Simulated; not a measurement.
HfMo$_{3}$: single-point calculation

The run: single-point calculation of HfMo$_{3}$ (Pm-3m, 8 atoms in the cell). Method and program: DFT PBE, scalar-relativistic, plane waves, PAW, no spin polarisation.

The structure was made by swapping elements on the sites of another compound; it need not be a known phase. It belongs to a series of runs on one base structure; here: ReO3 type (Pm-3m, No. 221); cell x2. Figures and captions count atoms from 1; the log counts them from 0 in places.

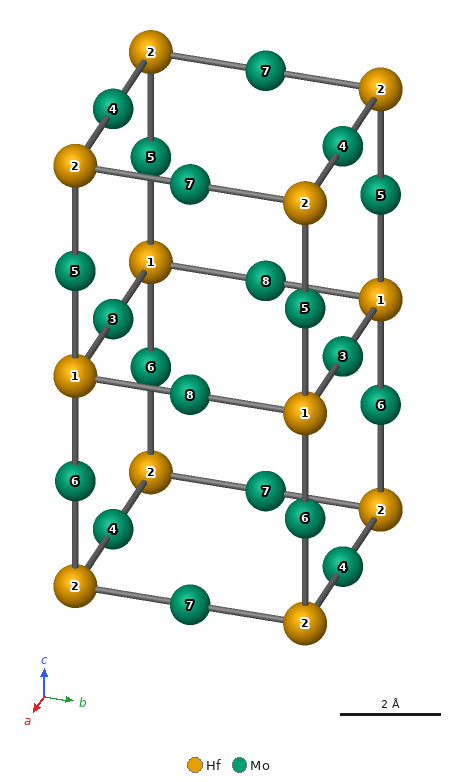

Fig. 1: The structure (ball-and-stick view of the cell of the calculation, seen at an oblique angle; atoms are numbered from 1 in the order of the input). Near neighbours in the crystal (not all of them lie inside the picture): Hf has 6 Mo at 2.42 Å; Mo has 2 Hf at 2.42 Å.

### The input
```yaml
crystal:
  lattice:
    - [-4.8432599574, 0.0, 0.0]
    - [0.0, 0.0, -4.8432599574]
    - [0.0, -9.6865199148, 0.0]
  atoms:
    - { symbol: Hf, position: [0.0, 0.0, 0.5] }
    - { symbol: Hf, position: [0.0, 0.0, 0.0] }
    - { symbol: Mo, position: [0.5, 1.0, 0.5] }
    - { symbol: Mo, position: [0.5, 1.0, 0.0] }
    - { symbol: Mo, position: [1.0, 0.0, 0.75] }
    - { symbol: Mo, position: [1.0, 1.0, 0.25] }
    - { symbol: Mo, position: [1.0, 0.5, 1.0] }
    - { symbol: Mo, position: [1.0, 0.5, 0.5] }
basis:
  ecutwfc: 420
kpoints:
  mp_grid: { grid: [6, 6, 4] }
hamiltonian:
  xc: pbe
scf:
  occupations: { method: gaussian, width: 0.1 }
output:
  forces: true
  stress: true
  eigenvalues: true
```

Hardware: 1 thread of Arm Neoverse V2, 24 GiB of memory available, shared host.

Command:
```bash
dft run input.yaml --threads 1 --pin off --max-ram 2560MiB --backend cpu --events-out ev --progress --plain --runs-dir out
```

### Log
```
Engine: dft, aarch64-unknown-linux-gnu
Pseudopotentials: kind: paw
Pseudopotential: Hf, paw, valence charge 26, recommended cutoff 420 eV (normal), Hf.paw
Pseudopotential: Mo, paw, valence charge 14, recommended cutoff 420 eV (normal), Mo.paw
Functional definition: PBE
  parameter kappa = 0.804
  parameter beta = 0.06672455060314922
  exchange = pbe_x(kappa = kappa, mu = beta*pi^2/3)
  correlation = pbe_c(beta = beta)
Crystal: 8 atoms, lattice volume = 227.218 Å³
Basis set: ecut = 420 eV, 4445 PW (Γ), exchange–correlation on 72×72×144 points (8 copies of the dense FFT grid, shifted against one another)
Bands: 82, of which v1, the nominal top of the filled ones, is band 68 counted from 1 (67 counted from 0)
Symmetry: 32 space group operations
Space group: Pm-3m (ITA 221), of the structure as read, at distance tolerance 6.1e-5 Å
k-points: 30 of 144
Non-local potential: Hf, projectors of the file, l = 0: 3, l = 1: 2, l = 2: 2, l = 3: 3
Non-local potential: Mo, projectors of the file, l = 0: 3, l = 1: 2, l = 2: 2, l = 3: 1
PAW form: soft (Blöchl's): semilocal exchange-correlation on the pseudo side does not see the compensation charge
PAW one-centre angular grid: Hf, 590 points (default); XC on 64 Gauss nodes
PAW one-centre angular grid: Mo, 590 points (default); XC on 64 Gauss nodes
Initial density: superposition of atomic densities (neutral atoms: chi_scale 0, normalization atom), corrected by the library's trained network
Initial wavefunctions: pseudopotential atomic-orbital guess
Functional: x = pbe(κ = 0.804, μ = 0.2195149727645171), c = pbe(β = 0.06672455060314922)
SCF iter   1: F=—  HF=-61153.963998 eV  |F-HF|=—  |Δ(HF+E_count)|=         —  Δρ=5.74e-3  dr2=6.80e-2  ethr=1.77e-3  ⟨swp⟩=4.8  Hψ=7890  notcnv=0
preconditioner: auto → LDOS  [metal: Δε(μ)=0.017 eV  Ē_g=6.005 eV  σ=0.100 eV  W_gap=0.10  n_scr=54 (ndim 8)  ℏωp=20.9 eV  f_vac=0.107  D(μ)=11.56/eV (n_scr^D=116)  β→1.0]
SCF iter   2: F=—  HF=-61153.973677 eV  |F-HF|=—  |Δ(HF+E_count)|=   9.68e-3  Δρ=2.16e-3  dr2=1.29e-2  ethr=5.00e-5  ⟨swp⟩=2.3  Hψ=4056  notcnv=0  defer=9
SCF iter   3: F=—  HF=-61153.972964 eV  |F-HF|=—  |Δ(HF+E_count)|=   7.13e-4  Δρ=1.15e-3  dr2=2.86e-3  ethr=9.48e-6  ⟨swp⟩=2.0  Hψ=4253  notcnv=0  defer=9
SCF iter   4: F=—  HF=-61153.972477 eV  |F-HF|=—  |Δ(HF+E_count)|=   4.87e-4  Δρ=2.40e-4  dr2=1.20e-4  ethr=2.10e-6  ⟨swp⟩=2.0  Hψ=4179  notcnv=0  defer=9
SCF iter   5: F=—  HF=-61153.972386 eV  |F-HF|=—  |Δ(HF+E_count)|=   9.14e-5  Δρ=7.87e-5  dr2=2.57e-5  ethr=8.83e-8  ⟨swp⟩=2.6  Hψ=4465  notcnv=0  defer=9
SCF iter   6: F=—  HF=-61153.972624 eV  |F-HF|=—  |Δ(HF+E_count)|=   2.38e-4  Δρ=2.21e-5  dr2=1.94e-6  ethr=1.89e-8  ⟨swp⟩=2.0  Hψ=3421  notcnv=0  defer=9
SCF iter   7: F=-61153.972625 eV  HF=-61153.972625 eV  |F-HF|=6.00e-8  |Δ(HF+E_count)|=   6.98e-7  Δρ=5.38e-6  dr2=7.67e-8  ethr=7.35e-11  ⟨swp⟩=8.2  Hψ=11120  notcnv=0
SCF 1 converged in 7 iterations: F = -61153.972625 eV  dr2 = 7.67e-8
  greatest PAW one-centre occupation: 0.998 electrons in one spin orbital (limit 2), on the Mo atom at site 7 (counted from 0), in its partial waves of l = 0
```

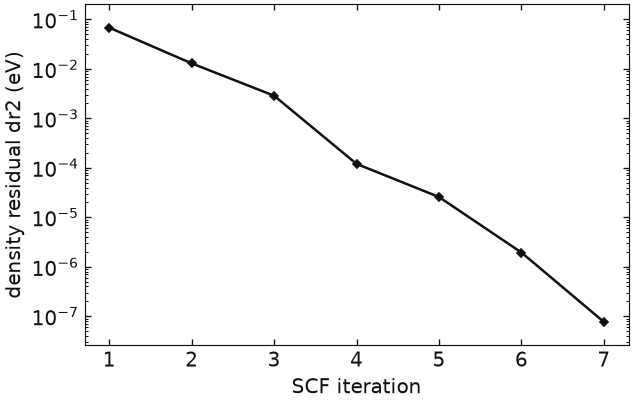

Fig. 2: Convergence of the self-consistent field: density residual dr2 against the SCF iteration. The residual falls at every step.

```
SCF converged after 7 iterations
Free energy (F): -61153.972625 eV
Harris-Foulkes:  -61153.972625 eV  (|F-HF|=6.00e-8)
Internal energy: -61153.913552 eV  (E = F + TS)
E sigma→0 (E₀):  -61153.943088 eV
Entropy (-TS):   -0.059072 eV (-7.384 meV/atom)
Fermi energy:    10.218553 eV
--- Per-component energies (eV) ---
  E_band       = -1533.049434
  E_kinetic    = 3507.458246
  E_local      = -26436.507895  (includes V_loc(G=0)·N_el)
  E_nonlocal   = -1605.083385
  E_hartree    = 11471.488621
  E_xc         = -1688.832359
  E_vxc        = -1889.330195  (∫ρ·V_xc dr)
  E_paw        = -33080.118764  (= ΣΔE_a)
  E_vpaw       = 1947.415003  (= ΣTr[D̂ρ^β])
  E_aug_tail   = 0.000222  (compensation charges beyond the density's cutoff)
  E_ewald      = -13322.318239
  E_smearing   = -0.059072  (= −TS)
  E_closure    = 0.000000  (closes the sum)
  Σ components = -61153.972625   (vs F -61153.972625, Δ=0.00e0)
--- Forces (eV/Å), atoms counted from 1 ---
  atom   1  Hf     0.00000000     0.00000000    -0.00000000
  atom   2  Hf     0.00000000     0.00000000    -0.00000000
  atom   3  Mo    -0.00000000     0.00000000    -0.00000000
  atom   4  Mo    -0.00000000     0.00000000     0.00000000
  atom   5  Mo     0.00000000     0.00000000     0.00000000
  atom   6  Mo     0.00000000     0.00000000     0.00000000
  atom   7  Mo    -0.00000000     0.00000000     0.00000000
  atom   8  Mo     0.00000000     0.00000000     0.00000000
  max |Σ_I F_I| component: 7.57e-29 eV/Å
--- Stress (GPa, compression-positive) ---
       -0.502057       0.000000       0.000000
        0.000000       0.345247       0.000000
       -0.000000       0.000000      -0.502057
  P = ⅓ Tr σ = -0.2196 GPa (-2.196 kbar)
--- Band table (eV; the first three rows and the last of 30) ---
  k-point 0: bands = ["-50.6836", "-50.6303", "-50.4784", "-50.4784", "-50.4730", "-50.4689", "-49.8546", "-49.7969", "-24.9651", "-24.9651", "-24.9474", "-24.9474", "-24.9407", "-24.5967", "-24.5959", "-24.5717", "-24.5717", "-24.5668", "-24.5666", "-24.5666", "-24.5658", "-24.5632", "-24.5632", "-24.5528", "-24.5528", "-24.5515", "-19.0457", "-18.5466", "-18.5466", "-18.5358", "-18.5358", "-18.5232", "0.0247", "0.0484", "0.0484", "0.0592", "0.0592", "0.0597", "0.0597", "0.0621", "0.0631", "0.0633", "0.0643", "0.0643", "0.0769", "0.0778", "5.6837", "6.4613", "6.7595", "6.7677", "6.7677", "6.8604", "7.5080", "7.5232", "7.5978", "7.8578", "7.8578", "8.4463", "8.8627", "8.8762", "9.1281", "9.1281", "9.7752", "9.7752", "9.9377", "9.9622", "10.6081", "10.7978", "10.7978", "10.8584", "10.8584", "10.8594", "11.0566", "11.0658", "11.9530", "11.9543", "11.9631", "11.9631", "12.0077", "13.3280", "13.3280", "13.3300"]
  k-point 1: bands = ["-50.6764", "-50.6388", "-50.4784", "-50.4784", "-50.4722", "-50.4694", "-49.8457", "-49.8050", "-24.9626", "-24.9626", "-24.9501", "-24.9501", "-24.8985", "-24.6736", "-24.5701", "-24.5701", "-24.5668", "-24.5668", "-24.5666", "-24.5660", "-24.5657", "-24.5625", "-24.5625", "-24.5548", "-24.5548", "-24.5525", "-18.9670", "-18.5978", "-18.5450", "-18.5450", "-18.5374", "-18.5374", "0.0296", "0.0506", "0.0506", "0.0568", "0.0589", "0.0589", "0.0597", "0.0597", "0.0622", "0.0622", "0.0622", "0.0629", "0.0770", "0.0777", "5.8087", "6.3552", "6.7737", "6.8450", "6.8809", "6.8809", "7.5223", "7.5857", "7.6164", "7.6164", "7.7176", "8.5253", "8.5454", "9.0201", "9.1390", "9.2053", "9.7426", "9.7629", "10.0920", "10.0920", "10.6450", "10.8224", "10.8224", "10.8227", "10.8324", "10.8324", "11.0012", "11.2764", "11.5895", "11.5895", "11.9139", "11.9532", "11.9541", "12.6885", "13.7110", "13.7110"]
  k-point 2: bands = ["-50.6582", "-50.6582", "-50.4784", "-50.4784", "-50.4706", "-50.4706", "-49.8249", "-49.8249", "-24.9564", "-24.9564", "-24.9564", "-24.9564", "-24.7920", "-24.7920", "-24.5677", "-24.5677", "-24.5677", "-24.5677", "-24.5663", "-24.5663", "-24.5593", "-24.5593", "-24.5593", "-24.5593", "-24.5559", "-24.5559", "-18.7804", "-18.7804", "-18.5412", "-18.5412", "-18.5412", "-18.5412", "0.0425", "0.0425", "0.0557", "0.0557", "0.0557", "0.0557", "0.0599", "0.0599", "0.0599", "0.0599", "0.0626", "0.0626", "0.0774", "0.0774", "6.0913", "6.0913", "6.8087", "6.8087", "7.1962", "7.1962", "7.1962", "7.1962", "7.5551", "7.5551", "8.1625", "8.1625", "8.8454", "8.8454", "9.2122", "9.2122", "9.4278", "9.4278", "10.6366", "10.6366", "10.6366", "10.6366", "10.7339", "10.7339", "11.0186", "11.0186", "11.0186", "11.0186", "11.6453", "11.6453", "11.6933", "11.6933", "11.9536", "11.9536", "14.4106", "14.4106"]
  k-point 29: bands = ["-50.5151", "-50.5151", "-50.4870", "-50.4870", "-50.4870", "-50.4870", "-49.9599", "-49.9599", "-24.7584", "-24.7584", "-24.6416", "-24.6416", "-24.6359", "-24.6359", "-24.6149", "-24.6149", "-24.6149", "-24.6149", "-24.6014", "-24.6014", "-24.5363", "-24.5363", "-24.5363", "-24.5363", "-24.5248", "-24.5248", "-19.0780", "-19.0780", "-19.0780", "-19.0780", "-18.8042", "-18.8042", "0.0120", "0.0120", "0.0120", "0.0120", "0.0307", "0.0307", "0.0440", "0.0440", "0.0492", "0.0492", "0.0492", "0.0492", "0.0754", "0.0754", "8.1794", "8.1794", "8.2900", "8.2900", "8.2900", "8.2900", "9.0032", "9.0032", "9.0795", "9.0795", "9.0795", "9.0795", "9.1376", "9.1376", "9.9096", "9.9096", "9.9977", "9.9977", "9.9977", "9.9977", "10.0546", "10.0546", "10.6989", "10.6989", "10.9513", "10.9513", "10.9513", "10.9513", "11.2922", "11.2922", "11.3733", "11.3733", "11.5085", "11.5085", "12.6359", "12.6359"]
```

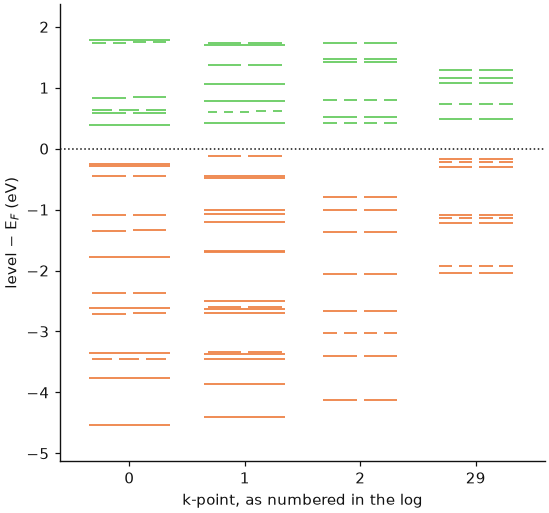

Fig. 3: Kohn–Sham levels near the Fermi level (dotted) at the few k-points that the log prints; levels within 0.02 eV of each other stand side by side. The system is metallic on the full mesh.

### Summary

```tsv
quantity	value
outcome	converged
space group (tolerance 0.01 Å)	Pm-3m (221)
electrons treated	136
free energy	−61153.9726 eV
Fermi energy	10.219 eV
gap on the k-point mesh	none (metallic)
pressure	−0.22 GPa
largest force (length of the vector)	under 0.001 eV/Å
wall time	27 s
peak memory	0.7 GiB
```

### Notes

Spin–orbit coupling is left out, which matters for Hf.
